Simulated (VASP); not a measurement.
# AlIn3N2: geometry relaxation (part 1 of 4)

The run: geometry relaxation of AlIn3N2 (P-3m1, 6 atoms in the cell). Method and program: Kohn-Sham DFT of a periodic cell, PBE, VASP PAW PBE potentials, recommended, no spin polarisation (VASP 6.6.1).

The structure was built on a prototype by a generator; it need not be a known phase.

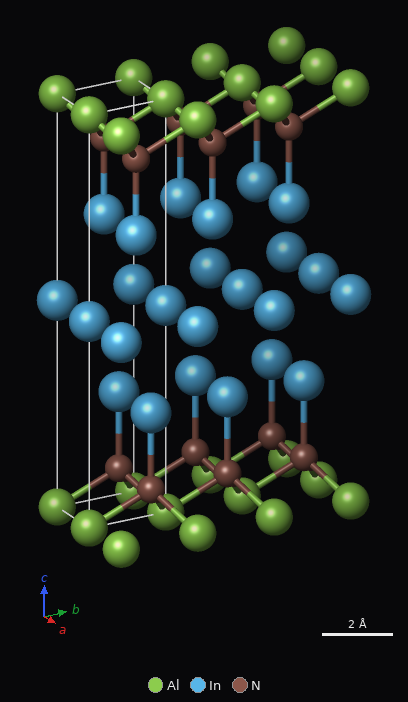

Figure 1. The structure as given in the input (ball-and-stick view of the cell of the calculation, repeated 2 × 3 × 1, seen slightly off an axis).

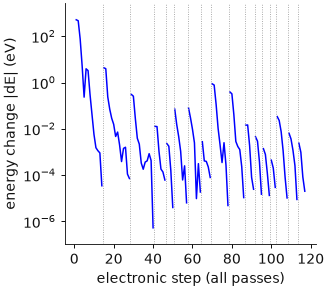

Figure 2. Convergence of the self-consistent field: energy change |dE| against the electronic step. Each stretch between dotted lines is the SCF of one geometry step of a relaxation. The 17 ionic steps take 3 to 14 electronic steps each. The density is held fixed in the first few steps, and dE rises again when its update begins.

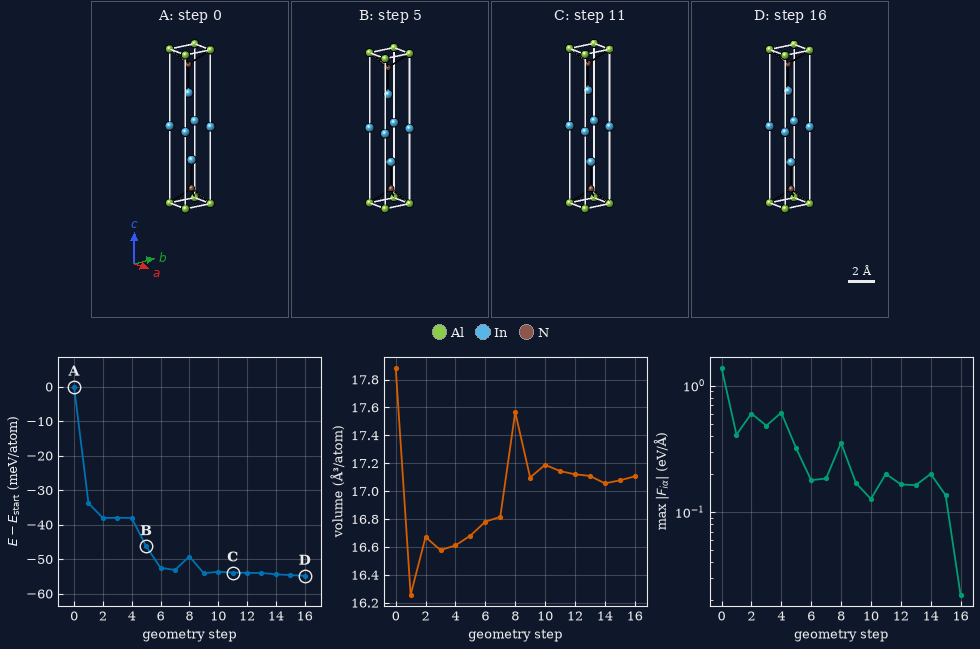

Figure 3. Frames of the relaxation (ball-and-stick view of the cell of the calculation, seen slightly off an axis) above the curves, on which the letters mark them (steps are counted from 0).

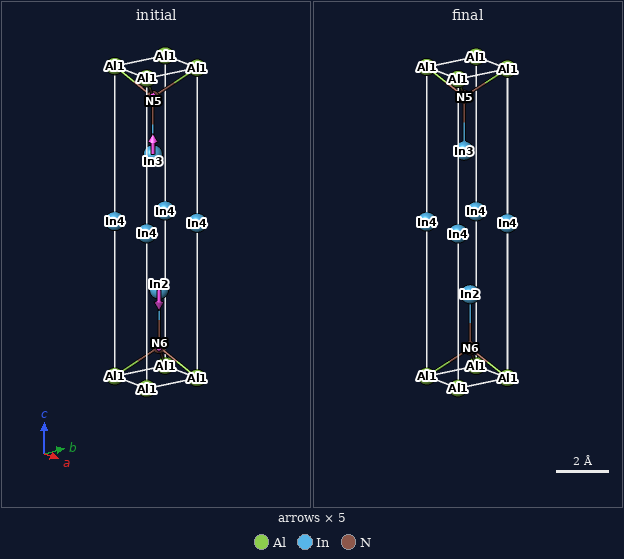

Figure 4. Before (left) and after (right) the relaxation, at one scale (ball-and-stick view of the cell of the calculation, seen slightly off an axis). The pink arrows give the displacements (without the part carried along by the change of the cell), magnified 5 times. The largest moves relative to the cell, 0.17 Å, are those of In2 and In3. By element the largest moves are In 0.17 Å, N 0.05 Å. Al stays in place. Cell: a = b 3.200 → 3.135 Å (−2.0 %), c 12.100 → 12.062 Å (−0.3 %). Volume −4.3 %. Distances before and after: In2–N6 2.239 → 2.107 Å, Al1–N5 2.115 → 2.058 Å. The space group stays P-3m1 (No. 164). The energy falls by 54.8 meV per atom in 16 geometry steps. The largest force component goes from 1.4 to 0.022 eV/Å. (Atoms are counted from 1 in the order of the input.)

These pictures come from the run below.

### INCAR
```
PREC = Normal
ENCUT = 520
EDIFF = 1E-4
ISMEAR = 0
SIGMA = 0.15
LREAL = F
LASPH = T
NELM = 60
ALGO = Fast
ISIF = 3
LWAVE = F
LCHARG = F
GGA = PE
IBRION = 2
NSW = 24
EDIFFG = -0.08
```

### KPOINTS
```
Automatic mesh
0
Gamma
  5 5 2
```

### POSCAR
```
AlIn3N2
1.0
    3.2000000000      0.0000000000      0.0000000000
   -1.6000000000      2.7712812900      0.0000000000
    0.0000000000      0.0000000000     12.1000000000
Al In N
1 3 2
Direct
    0.0000000000      0.0000000000      0.0000000000
    0.3333333300      0.6666666700      0.2700000000
    0.6666666700      0.3333333300      0.7300000000
    0.0000000000      0.0000000000      0.5000000000
    0.6666666700      0.3333333300      0.9150000000
    0.3333333300      0.6666666700      0.0850000000
```

Command:
```bash
cat potpaw_PBE.64/Al/POTCAR potpaw_PBE.64/In_d/POTCAR potpaw_PBE.64/N/POTCAR > POTCAR
mpirun -np 1 vasp_std > vasp.out
```

### OSZICAR
```
N       E                     dE             d eps       ncg     rms          rms(c)
DAV:   1     0.516092155406E+03    0.51609E+03   -0.24683E+04   620   0.216E+03
DAV:   2     0.462782333611E+02   -0.46981E+03   -0.45950E+03   634   0.510E+02
DAV:   3    -0.296511054000E+02   -0.75929E+02   -0.74274E+02   785   0.202E+02
DAV:   4    -0.349065847495E+02   -0.52555E+01   -0.52322E+01   727   0.518E+01
DAV:   5    -0.351404154732E+02   -0.23383E+00   -0.23381E+00   866   0.101E+01    0.142E+01
RMM:   6    -0.312153099361E+02    0.39251E+01   -0.22556E+01   677   0.186E+01    0.127E+01
RMM:   7    -0.279302546988E+02    0.32851E+01   -0.36855E+00   667   0.128E+01    0.368E+00
RMM:   8    -0.276260057919E+02    0.30425E+00   -0.73316E-01   705   0.525E+00    0.202E+00
RMM:   9    -0.275844251222E+02    0.41581E-01   -0.29833E-01   687   0.268E+00    0.569E-01
RMM:  10    -0.275901734095E+02   -0.57483E-02   -0.83821E-02   813   0.171E+00    0.294E-01
RMM:  11    -0.275886527453E+02    0.15207E-02   -0.11540E-02   806   0.726E-01    0.244E-01
RMM:  12    -0.275897842551E+02   -0.11315E-02   -0.73914E-03   634   0.395E-01    0.120E-01
RMM:  13    -0.275888767195E+02    0.90754E-03   -0.17814E-03   537   0.288E-01    0.793E-02
RMM:  14    -0.275889113069E+02   -0.34587E-04   -0.78470E-04   547   0.156E-01
   1 F= -.27588911E+02 E0= -.27564588E+02  d E =-.275889E+02
       N       E                     dE             d eps       ncg     rms          rms(c)
DAV:   1    -0.319302611100E+02   -0.43414E+01   -0.13980E+02   899   0.142E+02    0.175E+01
RMM:   2    -0.279547357801E+02    0.39755E+01   -0.13687E+01   700   0.410E+01    0.542E+00
RMM:   3    -0.277148758887E+02    0.23986E+00   -0.35312E+00   775   0.140E+01    0.270E+00
RMM:   4    -0.277857589269E+02   -0.70883E-01   -0.10226E+00   784   0.812E+00    0.356E+00
RMM:   5    -0.278142412239E+02   -0.28482E-01   -0.23570E-01   914   0.311E+00    0.482E+00
RMM:   6    -0.277985486864E+02    0.15693E-01   -0.73533E-02   742   0.304E+00    0.422E+00
RMM:   7    -0.278032227925E+02   -0.46741E-02   -0.39859E-02   636   0.168E+00    0.273E+00
RMM:   8    -0.277959880076E+02    0.72348E-02   -0.18359E-02   772   0.165E+00    0.222E+00
RMM:   9    -0.277939705788E+02    0.20174E-02   -0.85624E-03   781   0.799E-01    0.185E+00
RMM:  10    -0.277943554957E+02   -0.38492E-03   -0.19597E-03   612   0.281E-01    0.177E+00
RMM:  11    -0.277929281690E+02    0.14273E-02   -0.90544E-04   624   0.300E-01    0.131E+00
RMM:  12    -0.277913287760E+02    0.15994E-02   -0.30363E-03   685   0.611E-01    0.434E-01
RMM:  13    -0.277914391763E+02   -0.11040E-03   -0.21022E-04   387   0.144E-01    0.601E-01
RMM:  14    -0.277913679700E+02    0.71206E-04   -0.13602E-04   363   0.140E-01
   2 F= -.27791368E+02 E0= -.27766012E+02  d E =-.202457E+00
       N       E                     dE             d eps       ncg     rms          rms(c)
DAV:   1    -0.280965055680E+02   -0.30507E+00   -0.11617E+01   812   0.500E+01    0.413E+00
RMM:   2    -0.278399222817E+02    0.25658E+00   -0.85848E-01   677   0.108E+01    0.159E+00
RMM:   3    -0.278121569320E+02    0.27765E-01   -0.26302E-01   767   0.515E+00    0.409E-01
RMM:   4    -0.278160675125E+02   -0.39106E-02   -0.98099E-02   736   0.216E+00    0.504E-01
RMM:   5    -0.278182496525E+02   -0.21821E-02   -0.23174E-02   919   0.105E+00    0.785E-01
RMM:   6    -0.278179171547E+02    0.33250E-03   -0.15672E-03   719   0.294E-01    0.895E-01
RMM:   7    -0.278177380553E+02    0.17910E-03   -0.44411E-04   451   0.161E-01    0.109E+00
RMM:   8    -0.278181033336E+02   -0.36528E-03   -0.35342E-03   794   0.464E-01    0.253E+00
RMM:   9    -0.278185164813E+02   -0.41315E-03   -0.80856E-04   565   0.186E-01    0.307E+00
RMM:  10    -0.278176746551E+02    0.84183E-03   -0.13132E-03   685   0.309E-01    0.199E+00
RMM:  11    -0.278172496759E+02    0.42498E-03   -0.10103E-03   558   0.205E-01    0.130E+00
RMM:  12    -0.278172491487E+02    0.52719E-06   -0.87930E-05   349   0.726E-02
   3 F= -.27817249E+02 E0= -.27792067E+02  d E =-.228338E+00
       N       E                     dE             d eps       ncg     rms          rms(c)
DAV:   1    -0.278300595435E+02   -0.12810E-01   -0.52325E-01   821   0.102E+01    0.875E-01
RMM:   2    -0.278175794576E+02    0.12480E-01   -0.43026E-02   676   0.233E+00    0.304E-01
RMM:   3    -0.278165226097E+02    0.10568E-02   -0.13573E-02   768   0.102E+00    0.120E-01
RMM:   4    -0.278167039277E+02   -0.18132E-03   -0.42327E-03   736   0.467E-01    0.155E-01
RMM:   5    -0.278168402242E+02   -0.13630E-03   -0.11410E-03   544   0.226E-01    0.232E-01
RMM:   6    -0.278167790830E+02    0.61141E-04   -0.17677E-04   354   0.137E-01
   4 F= -.27816779E+02 E0= -.27791494E+02  d E =-.227868E+00
       N       E                     dE             d eps       ncg     rms          rms(c)
DAV:   1    -0.278191296449E+02   -0.22894E-02   -0.72867E-02   820   0.386E+00    0.444E-01
RMM:   2    -0.278173631625E+02    0.17665E-02   -0.60749E-03   689   0.886E-01    0.193E-01
RMM:   3    -0.278172017157E+02    0.16145E-03   -0.19919E-03   669   0.422E-01    0.438E-02
RMM:   4    -0.278172056962E+02   -0.39805E-05   -0.66955E-04   492   0.190E-01
   5 F= -.27817206E+02 E0= -.27791950E+02  d E =-.228294E+00
       N       E                     dE             d eps       ncg     rms          rms(c)
DAV:   1    -0.278875024447E+02   -0.70301E-01   -0.16261E+01   789   0.244E+01    0.125E+00
RMM:   2    -0.278722512052E+02    0.15251E-01   -0.21688E-01   686   0.460E+00    0.650E-01
RMM:   3    -0.278676362480E+02    0.46150E-02   -0.89436E-02   706   0.238E+00    0.320E-01
RMM:   4    -0.278665795684E+02    0.10567E-02   -0.17562E-02   860   0.109E+00    0.296E-01
RMM:   5    -0.278666411555E+02   -0.61587E-04   -0.18139E-03   717   0.309E-01    0.194E-01
RMM:   6    -0.278663898002E+02    0.25136E-03   -0.64958E-04   537   0.193E-01    0.110E-01
RMM:   7    -0.278663961407E+02   -0.63405E-05   -0.19793E-04   377   0.114E-01
   6 F= -.27866396E+02 E0= -.27843188E+02  d E =-.491904E-01
       N       E                     dE             d eps       ncg     rms          rms(c)
DAV:   1    -0.279454606480E+02   -0.79071E-01   -0.35605E+01   803   0.373E+01    0.176E+00
RMM:   2    -0.279160385871E+02    0.29422E-01   -0.48239E-01   686   0.685E+00    0.925E-01
RMM:   3    -0.279065304632E+02    0.95081E-02   -0.19373E-01   721   0.350E+00    0.458E-01
RMM:   4    -0.279040602055E+02    0.24703E-02   -0.34177E-02   860   0.152E+00    0.390E-01
RMM:   5    -0.279040698414E+02   -0.96360E-05   -0.45549E-03   767   0.469E-01    0.186E-01
RMM:   6    -0.279037575373E+02    0.31230E-03   -0.11314E-03   630   0.251E-01    0.796E-02
RMM:   7    -0.279037760616E+02   -0.18524E-04   -0.34268E-04   434   0.140E-01
   7 F= -.27903776E+02 E0= -.27885476E+02  d E =-.865704E-01
       N       E                     dE             d eps       ncg     rms          rms(c)
DAV:   1    -0.279065214770E+02   -0.27639E-02   -0.42940E+00   740   0.121E+01    0.767E-01
RMM:   2    -0.279069302606E+02   -0.40878E-03   -0.96729E-02   681   0.267E+00    0.373E-01
RMM:   3    -0.279073233258E+02   -0.39307E-03   -0.47457E-02   765   0.167E+00    0.267E-01
RMM:   4    -0.279075493325E+02   -0.22601E-03   -0.47466E-03   808   0.530E-01    0.244E-01
RMM:   5    -0.279076283993E+02   -0.79067E-04   -0.86073E-04   604   0.278E-01
   8 F= -.27907628E+02 E0= -.27890883E+02  d E =-.904227E-01
       N       E                     dE             d eps       ncg     rms          rms(c)
DAV:   1    -0.287863224803E+02   -0.87877E+00   -0.30531E+01   770   0.854E+01    0.619E+00
RMM:   2    -0.280071148142E+02    0.77921E+00   -0.19555E+00   672   0.176E+01    0.238E+00
RMM:   3    -0.278945062636E+02    0.11261E+00   -0.58091E-01   740   0.866E+00    0.820E-01
RMM:   4    -0.278840589681E+02    0.10447E-01   -0.16223E-01   707   0.290E+00    0.614E-01
RMM:   5    -0.278860739906E+02   -0.20150E-02   -0.37042E-02   885   0.167E+00    0.812E-01
RMM:   6    -0.278864225648E+02   -0.34857E-03   -0.56328E-03   825   0.579E-01    0.104E+00
RMM:   7    -0.278839103923E+02    0.25122E-02   -0.74187E-03   645   0.668E-01    0.298E-01
RMM:   8    -0.278841798412E+02   -0.26945E-03   -0.54639E-03   675   0.368E-01    0.495E-01
RMM:   9    -0.278841846900E+02   -0.48489E-05   -0.82536E-04   630   0.241E-01
   9 F= -.27884185E+02 E0= -.27867056E+02  d E =0.234437E-01
       N       E                     dE             d eps       ncg     rms          rms(c)
DAV:   1    -0.282754385334E+02   -0.39126E+00   -0.10993E+01   770   0.473E+01    0.425E+00
RMM:   2    -0.279507740751E+02    0.32466E+00   -0.85840E-01   687   0.111E+01    0.149E+00
RMM:   3    -0.279101924152E+02    0.40582E-01   -0.22748E-01   761   0.462E+00    0.455E-01
RMM:   4    -0.279130310743E+02   -0.28387E-02   -0.61072E-02   748   0.182E+00    0.627E-01
RMM:   5    -0.279147511450E+02   -0.17201E-02   -0.14140E-02   903   0.860E-01    0.939E-01
RMM:   6    -0.279134847566E+02    0.12664E-02   -0.44141E-03   669   0.675E-01    0.891E-01
RMM:   7    -0.279132562940E+02    0.22846E-03   -0.14997E-03   718   0.333E-01    0.758E-01
RMM:   8    -0.279132456359E+02    0.10658E-04   -0.41732E-04   455   0.166E-01
  10 F= -.27913246E+02 E0= -.27896588E+02  d E =-.561724E-02
       N       E                     dE             d eps       ncg     rms          rms(c)
DAV:   1    -0.279275417791E+02   -0.14285E-01   -0.43575E-01   770   0.980E+00    0.120E+00
RMM:   2    -0.279128409417E+02    0.14701E-01   -0.37669E-02   674   0.235E+00    0.541E-01
RMM:   3    -0.279109882424E+02    0.18527E-02   -0.11969E-02   742   0.116E+00    0.121E-01
RMM:   4    -0.279109079647E+02    0.80278E-04   -0.30644E-03   718   0.387E-01    0.683E-02
RMM:   5    -0.279108835383E+02    0.24426E-04   -0.48441E-04   479   0.187E-01
  11 F= -.27910884E+02 E0= -.27894123E+02  d E =-.325514E-02
       N       E                     dE             d eps       ncg     rms          rms(c)
DAV:   1    -0.279154074176E+02   -0.44995E-02   -0.10659E-01   784   0.481E+00    0.421E-01
RMM:   2    -0.279124961242E+02    0.29113E-02   -0.76667E-03   674   0.107E+00    0.158E-01
RMM:   3    -0.279121333603E+02    0.36276E-03   -0.22105E-03   705   0.482E-01    0.335E-02
RMM:   4    -0.279121482571E+02   -0.14897E-04   -0.54161E-04   490   0.168E-01
  12 F= -.27912148E+02 E0= -.27895451E+02  d E =-.451986E-02
       N       E                     dE             d eps       ncg     rms          rms(c)
DAV:   1    -0.279135191333E+02   -0.13858E-02   -0.27800E-02   777   0.247E+00    0.184E-01
RMM:   2    -0.279127393339E+02    0.77980E-03   -0.19725E-03   678   0.539E-01    0.691E-02
RMM:   3    -0.279126212506E+02    0.11808E-03   -0.58796E-04   519   0.242E-01    0.308E-02
RMM:   4    -0.279126344886E+02   -0.13238E-04   -0.20818E-04   356   0.117E-01
  13 F= -.27912634E+02 E0= -.27895936E+02  d E =-.500609E-02
       N       E                     dE             d eps       ncg     rms          rms(c)
DAV:   1    -0.279130625956E+02   -0.44134E-03   -0.68136E-03   798   0.124E+00    0.916E-02
RMM:   2    -0.279128616813E+02    0.20091E-03   -0.51947E-04   489   0.275E-01    0.379E-02
RMM:   3    -0.279128322972E+02    0.29384E-04   -0.17339E-04   332   0.138E-01
  14 F= -.27912832E+02 E0= -.27896127E+02  d E =-.520390E-02
       N       E                     dE             d eps       ncg     rms          rms(c)
DAV:   1    -0.279466396357E+02   -0.33778E-01   -0.21292E+00   928   0.115E+01    0.112E+00
RMM:   2    -0.279237201577E+02    0.22919E-01   -0.61241E-02   672   0.238E+00    0.586E-01
RMM:   3    -0.279161805725E+02    0.75396E-02   -0.27185E-02   675   0.119E+00    0.235E-01
RMM:   4    -0.279150600928E+02    0.11205E-02   -0.89195E-03   820   0.721E-01    0.164E-01
RMM:   5    -0.279151410507E+02   -0.80958E-04   -0.12215E-03   620   0.257E-01    0.134E-01
RMM:   6    -0.279151513576E+02   -0.10307E-04   -0.26424E-04   384   0.135E-01
  15 F= -.27915151E+02 E0= -.27896952E+02  d E =-.231906E-02
       N       E                     dE             d eps       ncg     rms          rms(c)
DAV:   1    -0.279215594258E+02   -0.64184E-02   -0.34425E-01   943   0.473E+00    0.451E-01
RMM:   2    -0.279179154586E+02    0.36440E-02   -0.97041E-03   673   0.982E-01    0.239E-01
RMM:   3    -0.279167447852E+02    0.11707E-02   -0.42907E-03   675   0.480E-01    0.102E-01
RMM:   4    -0.279164876556E+02    0.25713E-03   -0.14245E-03   716   0.300E-01    0.510E-02
RMM:   5    -0.279164965155E+02   -0.88599E-05   -0.27466E-04   404   0.140E-01
  16 F= -.27916497E+02 E0= -.27899013E+02  d E =-.366422E-02
       N       E                     dE             d eps       ncg     rms          rms(c)
DAV:   1    -0.279188757144E+02   -0.23881E-02   -0.48615E-01   724   0.526E+00    0.335E-01
RMM:   2    -0.279179097450E+02    0.96597E-03   -0.10904E-02   680   0.101E+00    0.124E-01
RMM:   3    -0.279178267286E+02    0.83016E-04   -0.28626E-03   729   0.459E-01    0.571E-02
RMM:   4    -0.279178066623E+02    0.20066E-04   -0.75998E-04   553   0.208E-01
  17 F= -.27917807E+02 E0= -.27899185E+02  d E =-.131015E-02
```

### Parts of OUTCAR
```
PREC = Normal
   ENCUT = 520
   EDIFF = 1E-4
   ISMEAR = 0
   LREAL = F
   LASPH = T
   NELM = 60
   ISIF = 3
   GGA = PE
   IBRION = 2
   NSW = 24
   EDIFFG = -0.08

 ion  position               nearest neighbor table
   1  0.000  0.000  0.000-   5 2.11   6 2.11   6 2.11   5 2.11   5 2.11   6 2.11
   2  0.333  0.667  0.270-   6 2.24   4 3.34   4 3.34   4 3.34
   3  0.667  0.333  0.730-   5 2.24   4 3.34   4 3.34   4 3.34
   4  0.000  0.000  0.500-   2 3.34   3 3.34   2 3.34   3 3.34   3 3.34   2 3.34
   5  0.667  0.333  0.915-   1 2.11   1 2.11   1 2.11   3 2.24
   6  0.333  0.667  0.085-   1 2.11   1 2.11   1 2.11   2 2.24

  LATTYP: Found a hexagonal cell.
 ALAT       =     3.2000000000
 C/A-ratio  =     3.7812500000

  Lattice vectors:

 A1 = (   3.2000000000,   0.0000000000,   0.0000000000)
 A2 = (  -1.6000000000,   2.7712812900,   0.0000000000)
 A3 = (   0.0000000000,   0.0000000000,  12.1000000000)

Analysis of symmetry for initial positions (statically):
=====================================================================
 Subroutine PRICEL returns:
 Original cell was already a primitive cell.

 Routine SETGRP: Setting up the symmetry group for a
 hexagonal supercell.

 Subroutine GETGRP returns: Found 12 space group operations
 (whereof 12 operations were pure point group operations)
 out of a pool of 24 trial point group operations.

The static configuration has the point symmetry D_3d.

Analysis of symmetry for dynamics (positions and initial velocities):
=====================================================================
 Subroutine PRICEL returns:
 Original cell was already a primitive cell.

 Routine SETGRP: Setting up the symmetry group for a
 hexagonal supercell.

 Subroutine GETGRP returns: Found 12 space group operations
 (whereof 12 operations were pure point group operations)
 out of a pool of 24 trial point group operations.

The dynamic configuration has the point symmetry D_3d.

 Subroutine INISYM returns: Found 12 space group operations
 (whereof 12 operations are pure point group operations),
 and found     1 'primitive' translations

----------------------------------------------------------------------------------------

                                     Primitive cell

  volume of cell :     107.3040

  direct lattice vectors                    reciprocal lattice vectors
     3.200000000  0.000000000  0.000000000     0.312500000  0.180421959  0.000000000
    -1.600000000  2.771281290  0.000000000     0.000000000  0.360843919  0.000000000
     0.000000000  0.000000000 12.100000000     0.000000000  0.000000000  0.082644628

  length of vectors
     3.200000000  3.199999998 12.100000000     0.360843918  0.360843919  0.082644628
```

The PBE cell relaxation behind this (6 atoms in its input) took 2.4 min of wall time on one MPI rank of Intel Xeon Platinum 8488C (Sapphire Rapids). The host was shared with other jobs, which can slow a run.
